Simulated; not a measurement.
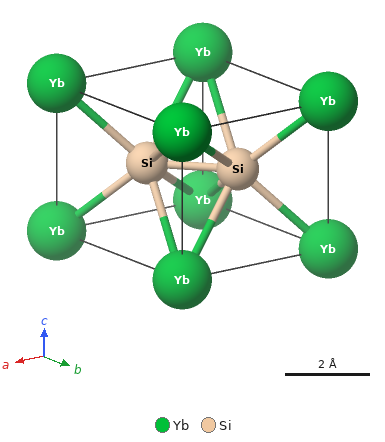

Figure 1. The input geometry (ball-and-stick view of the cell of the calculation, seen at an oblique angle). Near neighbours in the crystal (not all of them lie inside the picture): Yb has 12 Si at 2.98 Å; Si has 3 Si at 2.18 Å and 6 Yb at 2.98 Å.

# Run report: YbSi₂, single-point calculation

System: YbSi₂ (3 atoms in the cell).
Method: DFT r2SCAN, scalar-relativistic, plane waves, PAW, no spin polarisation.

It belongs to a series of runs on one base structure; here: bands on a fine mesh, Fermi surface.

### Log
```
Engine: dft, x86_64-unknown-linux-gnu
Pseudopotentials: kind: paw
Pseudopotential: Yb, paw, valence charge 24, recommended cutoff 500 eV (meta_gga), Yb.paw
Pseudopotential: Si, paw, valence charge 4, recommended cutoff 500 eV (meta_gga), Si.paw
Functional definition: r2SCAN
  parameter k0 = 0.174
  parameter k1 = 0.065
  parameter a1 = 4.9479
  exchange = r2scan_x(k0 = k0, k1 = k1, a1 = a1)
  correlation = r2scan_c
Crystal: 3 atoms, lattice volume = 50.151 Å³
Basis set: ecut = 500 eV, 1275 PW (Γ), exchange–correlation on 120×120×120 points (64 copies of the dense FFT grid, shifted against one another)
Bands: 20, of which v1, the nominal top of the filled ones, is band 16 counted from 1 (15 counted from 0)
Symmetry: 24 space group operations
Space group: P6/mmm (ITA 191), of the structure as read, at distance tolerance 3.7e-5 Å
k-points: 70 of 800
Non-local potential: Yb, projectors of the file, l = 0: 3, l = 1: 2, l = 2: 2, l = 3: 3
Non-local potential: Si, projectors of the file, l = 0: 2, l = 1: 2, l = 2: 2
PAW form: soft (Blöchl's): semilocal exchange-correlation on the pseudo side does not see the compensation charge
PAW frozen core: Yb, regenerated for the run's functional (the file was generated under x = pbe(κ = 0.804, μ = 0.2195149727645171), c = pbe(β = 0.06672455060314922))
PAW frozen core: Si, regenerated for the run's functional (the file was generated under x = pbe(κ = 0.804, μ = 0.2195149727645171), c = pbe(β = 0.06672455060314922))
PAW one-centre angular grid: Yb, 2702 points (default); XC on 160 Gauss nodes
PAW one-centre angular grid: Si, 302 points (default); XC on 160 Gauss nodes
Initial density: superposition of atomic densities (neutral atoms: chi_scale 0, normalization atom), corrected by the library's trained network
Initial wavefunctions: pseudopotential atomic-orbital guess
Functional: x = r2scan, c = r2scan; τ floored in thin density (d = 2e-4 eV/Å³)
SCF iter   1: F=—  HF=-15085.170865 eV  |F-HF|=—  |Δ(HF+E_count)|=         —  Δρ=3.44e-2  dr2=6.00e-1  dr2_τ=4.34e-2  ethr=1.77e-3  ⟨swp⟩=5.8  Hψ=7429  notcnv=0
preconditioner: auto → Resta (q_TF=auto, 2.531 Å⁻¹)  ε∞=8.6  [insulator: Δε(μ)=0.087 eV  Ē_g=10.414 eV  σ=0.050 eV  W_gap=0.64  n_scr=20 (ndim 8)  ℏωp=28.7 eV  f_vac=0.000  D(μ)=0.80/eV (n_scr^D=2)  ε∞_Penn≈8.6]
SCF iter   2: F=—  HF=-15086.652540 eV  |F-HF|=—  |Δ(HF+E_count)|=    1.48e0  Δρ=2.31e-1  dr2=2.48e1  dr2_τ=2.61e-2  ethr=1.77e-3  ⟨swp⟩=5.3  Hψ=3907  notcnv=0  defer=87  recentre
preconditioner: auto → Kerker (q_TF=auto, 2.531 Å⁻¹)  [metal: Δε(μ)=0.012 eV  Ē_g=9.574 eV  σ=0.050 eV  W_gap=0.14  n_scr=20 (ndim 8)  ℏωp=28.7 eV  f_vac=0.000  D(μ)=4.68/eV (n_scr^D=58)]
SCF iter   3: F=—  HF=-15085.189430 eV  |F-HF|=—  |Δ(HF+E_count)|=    1.46e0  Δρ=1.93e-2  dr2=1.84e-1  dr2_τ=3.99e-4  ethr=1.77e-3  ⟨swp⟩=2.9  Hψ=3496  notcnv=0
SCF iter   4: F=—  HF=-15085.163480 eV  |F-HF|=—  |Δ(HF+E_count)|=   2.60e-2  Δρ=4.26e-3  dr2=5.41e-3  dr2_τ=3.36e-4  ethr=5.74e-4  ⟨swp⟩=2.0  Hψ=2714  notcnv=0  defer=1
SCF iter   5: F=—  HF=-15085.165200 eV  |F-HF|=—  |Δ(HF+E_count)|=   1.72e-3  Δρ=6.36e-3  dr2=1.87e-2  dr2_τ=1.12e-4  ethr=1.69e-5  ⟨swp⟩=2.1  Hψ=2305  notcnv=0  defer=1
SCF iter   6: F=—  HF=-15085.163241 eV  |F-HF|=—  |Δ(HF+E_count)|=   1.96e-3  Δρ=6.92e-4  dr2=1.96e-4  dr2_τ=4.16e-6  ethr=1.69e-5  ⟨swp⟩=2.0  Hψ=2065  notcnv=0  defer=1
SCF iter   7: F=—  HF=-15085.163315 eV  |F-HF|=—  |Δ(HF+E_count)|=   7.44e-5  Δρ=1.35e-3  dr2=1.00e-3  dr2_τ=1.79e-6  ethr=6.12e-7  ⟨swp⟩=2.0  Hψ=3057  notcnv=0  defer=1
SCF iter   8: F=—  HF=-15085.163267 eV  |F-HF|=—  |Δ(HF+E_count)|=   4.86e-5  Δρ=8.60e-4  dr2=3.76e-4  dr2_τ=2.28e-7  ethr=6.12e-7  ⟨swp⟩=1.3  Hψ=1457  notcnv=0  defer=1
SCF iter   9: F=—  HF=-15085.163233 eV  |F-HF|=—  |Δ(HF+E_count)|=   3.33e-5  Δρ=1.43e-4  dr2=1.02e-5  dr2_τ=7.22e-9  ethr=6.12e-7  ⟨swp⟩=1.1  Hψ=1430  notcnv=0  defer=1
SCF iter  10: F=—  HF=-15085.163230 eV  |F-HF|=—  |Δ(HF+E_count)|=   3.18e-6  Δρ=3.57e-5  dr2=5.62e-7  dr2_τ=9.29e-10  ethr=3.17e-8  ⟨swp⟩=1.1  Hψ=1412  notcnv=0  defer=1
SCF iter  11: F=—  HF=-15085.163233 eV  |F-HF|=—  |Δ(HF+E_count)|=   2.73e-6  Δρ=3.32e-6  dr2=6.79e-9  dr2_τ=1.45e-10  ethr=1.76e-9  ⟨swp⟩=2.9  Hψ=2597  notcnv=0  defer=1
SCF iter  12: F=—  HF=-15085.163233 eV  |F-HF|=—  |Δ(HF+E_count)|=  2.89e-10  Δρ=1.67e-6  dr2=1.42e-9  dr2_τ=4.42e-12  ethr=2.12e-11  ⟨swp⟩=2.4  Hψ=2376  notcnv=0  defer=1
SCF iter  13: F=—  HF=-15085.163233 eV  |F-HF|=—  |Δ(HF+E_count)|=  1.47e-10  Δρ=1.81e-6  dr2=1.61e-9  dr2_τ=3.45e-12  ethr=4.44e-12  ⟨swp⟩=2.1  Hψ=2007  notcnv=0  defer=1
SCF iter  14: F=-15085.163233 eV  HF=-15085.163233 eV  |F-HF|=5.46e-12  |Δ(HF+E_count)|=  1.33e-10  Δρ=1.22e-7  dr2=8.83e-12  dr2_τ=4.06e-13  ethr=1.00e-12  ⟨swp⟩=4.8  Hψ=7251  notcnv=0
SCF 1 converged in 14 iterations: F = -15085.163233 eV  dr2 = 8.83e-12
  greatest PAW one-centre occupation: 0.997 electrons in one spin orbital (limit 2), on the Yb atom at site 0 (counted from 0), in its partial waves of l = 0
```

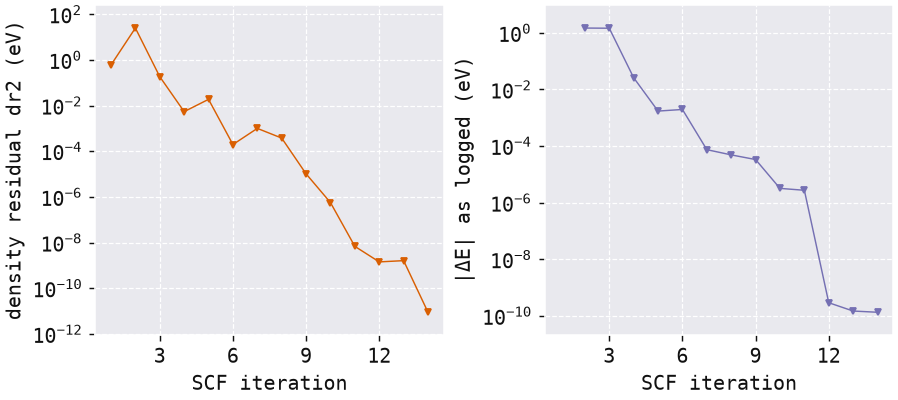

Figure 2. Convergence of the self-consistent field: density residual dr2 and size of the energy change against the SCF iteration. The residual falls unevenly and jumps up by a factor of two or more 3 times on the way down.

```
NSCF: frozen V_eff on 333 k-points
SCF converged after 14 iterations
Free energy (F): -15085.163233 eV
Harris-Foulkes:  -15085.163233 eV  (|F-HF|=5.46e-12)
Internal energy: -15085.162381 eV  (E = F + TS)
E sigma→0 (E₀):  -15085.162807 eV
Entropy (-TS):   -0.000852 eV (-0.284 meV/atom)
Fermi energy:    14.268020 eV
--- Per-component energies (eV) ---
  E_band       = 127.485214
  E_kinetic    = 455.787635
  E_local      = -6305.270186  (includes V_loc(G=0)·N_el)
  E_nonlocal   = 581.205190
  E_hartree    = 2795.552154
  E_xc         = -272.596825
  E_vxc        = -341.121297  (∫ρ·V_xc dr)
  E_paw        = -8394.983562  (= ΣΔE_a)
  E_vpaw       = 127.246419  (= ΣTr[D̂ρ^β])
  E_aug_tail   = 0.000010  (compensation charges beyond the density's cutoff)
  E_vtau       = 18.533013  (kinetic-family band-sum trace: ∫τ·v_τ [+ j·A + Jᵃ·Aᵃ] dr)
  E_ewald      = -3945.553137
  E_core_change = 0.696340  (= ΣΔE_core)
  E_smearing   = -0.000852  (= −TS)
  E_closure    = 0.000000  (closes the sum)
  Σ components = -15085.163233   (vs F -15085.163233, Δ=0.00e0)
--- Forces (eV/Å), atoms counted from 1 ---
  atom   1  Yb    -0.00000000     0.00000000     0.00000000
  atom   2  Si     0.00000000     0.00000000     0.00000000
  atom   3  Si    -0.00000000    -0.00000000     0.00000000
  max |Σ_I F_I| component: 4.63e-18 eV/Å
--- Stress (GPa, compression-positive) ---
       22.024773       0.000000       0.000000
       -0.000000      22.024773       0.000000
        0.000000       0.000000       0.860252
  P = ⅓ Tr σ = 14.9699 GPa (149.699 kbar)
--- Band table (eV; the first three rows and the last of 70) ---
  k-point 0: bands = ["-38.9184", "-10.7491", "-10.4880", "-10.4880", "0.1686", "10.6524", "10.7379", "10.7379", "12.6109", "13.2133", "13.2343", "13.2343", "13.4015", "13.4015", "13.5987", "13.6054", "15.3908", "15.8069", "15.8069", "18.5572"]
  k-point 1: bands = ["-38.9181", "-10.7725", "-10.4865", "-10.4865", "0.3028", "9.7593", "10.7990", "10.7990", "13.1878", "13.2401", "13.2439", "13.2439", "13.4229", "13.4229", "13.5988", "13.9684", "15.3201", "15.3201", "15.4652", "18.6320"]
  k-point 2: bands = ["-38.9174", "-10.8282", "-10.4827", "-10.4827", "0.6540", "8.4418", "10.9564", "10.9564", "13.2779", "13.2779", "13.3028", "13.3467", "13.4913", "13.4913", "13.5989", "14.5573", "14.5573", "15.3506", "15.6862", "17.4134"]
  k-point 69: bands = ["-38.9057", "-10.8005", "-10.6789", "-10.6292", "3.6543", "4.6179", "8.0596", "10.7594", "11.3001", "13.4059", "13.4152", "13.4257", "13.4377", "13.4497", "13.4579", "13.5831", "15.8226", "18.1549", "18.4146", "20.0087"]
--- Fermi surface from the table of eigenstates, both spin states counted (twice the sheets' area in a run without spin) ---
  How far the three rows differ hints at the mesh's error and does not bound it.
  reading                E - E_F (eV)   area (Å⁻²)  resistivity times mean free path along x, y, z (Ω·m²), under one mean free path over the surface
  by tetrahedra               -0.0368       15.118  1.7551e-15  1.7551e-15  2.9071e-15
  by the states' slopes  not read: the table lacks a row of a band that the level cuts (widen output.eigenstates.e_range, raise output.eigenstates.top_band)
  on every second point       -0.0256        9.310  3.0204e-15  3.0204e-15  3.9780e-15
```

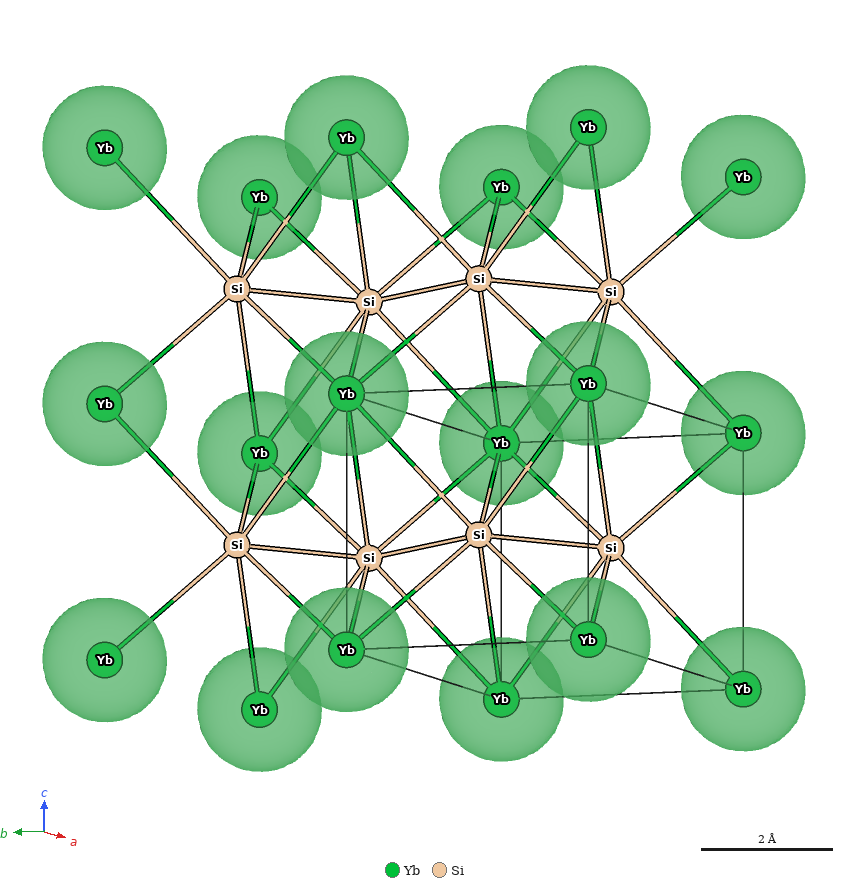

Figure 3. Isosurface of the valence charge density (pseudo) at 0.8 e/Å³ (green), seen at an oblique angle. Sticks mark near contacts. The outline is the cell set on symmetry axes. At this value the density breaks into separate islands; it holds about 60 % of the electrons treated as valence (semicore included). It is pinched off along the Si–Si (2.18 Å) and Yb–Si (2.98 Å) contacts. On the grid the lowest density along these lines, outside the cores, is 0.57 e/Å³ (Si–Si, 2.18 Å) and 0.19 e/Å³ (Yb–Si, 2.98 Å). Core electrons are frozen (PAW), so the fields are smoothed inside the atomic spheres.

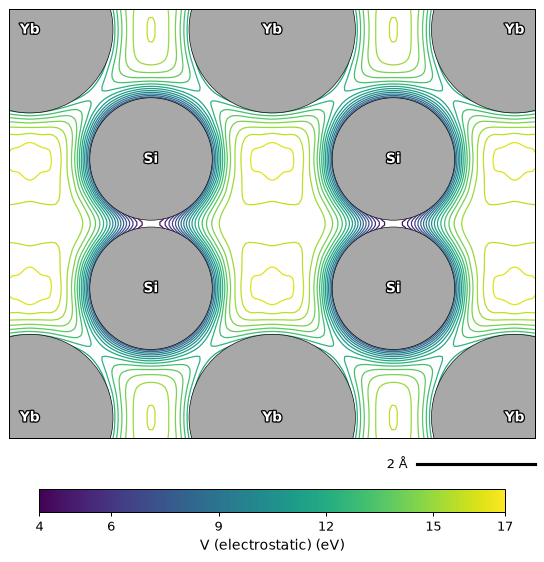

Figure 4. Electrostatic potential energy of an electron on the (110) plane of the conventional cell. Grey discs, where drawn, cover atomic cores. Outside the cores the potential energy rises away from the atoms and is highest about 2.0 Å from the nearest atoms; outside the discs it spans about 12 eV, and its zero is arbitrary.

This output came from the following input.

### The input
```yaml
crystal:
  lattice:
    - [3.7676623748, 1.0e-10, 0.0]
    - [-1.8838311875, 3.2628913295, 0.0]
    - [0.0, 0.0, 4.0794818866]
  atoms:
    - { symbol: Yb, position: [0.0, 0.0, 0.0] }
    - { symbol: Si, position: [0.3333333333, 0.6666666667, 0.5] }
    - { symbol: Si, position: [0.6666666667, 0.3333333333, 0.5] }
basis:
  ecutwfc: 500
  ecutrho_ratio: 4
kpoints:
  mp_grid: { grid: [10, 10, 8] }
hamiltonian:
  xc: r2scan
scf:
  occupations: { method: gaussian, width: 0.05 }
output:
  forces: true
  stress: true
  eigenvalues: true
  eigenstates:
    nscf_kmesh: { grid: [18, 18, 16] }
    de_dk: true
    e_range: [-2.5, 2.5]
  write_density: true
  write_potential: true
  elf: true
  volumetric_format: npy
```

Launched with:
```bash
dft run input.yaml --threads 4 --pin off --max-ram 9216MiB --backend cpu --events-out ev --progress --plain --runs-dir out
```

### Results in brief

| quantity | value |
| --- | --- |
| outcome | converged |
| space group (tolerance 0.01 Å) | P6/mmm (191) |
| electrons treated | 32 |
| free energy | −15085.1632 eV |
| Fermi energy | 14.268 eV |
| gap on the k-point mesh | none (metallic) |
| pressure | 14.97 GPa |
| largest force (length of the vector) | under 0.001 eV/Å |
| hardware | 4 threads of Intel Xeon @ 2.50GHz (Skylake/Cascade Lake), 189 GiB of memory available, shared host |
| wall time | 26 s (CPU time 69 s) |
| peak memory | 0.62 GiB |
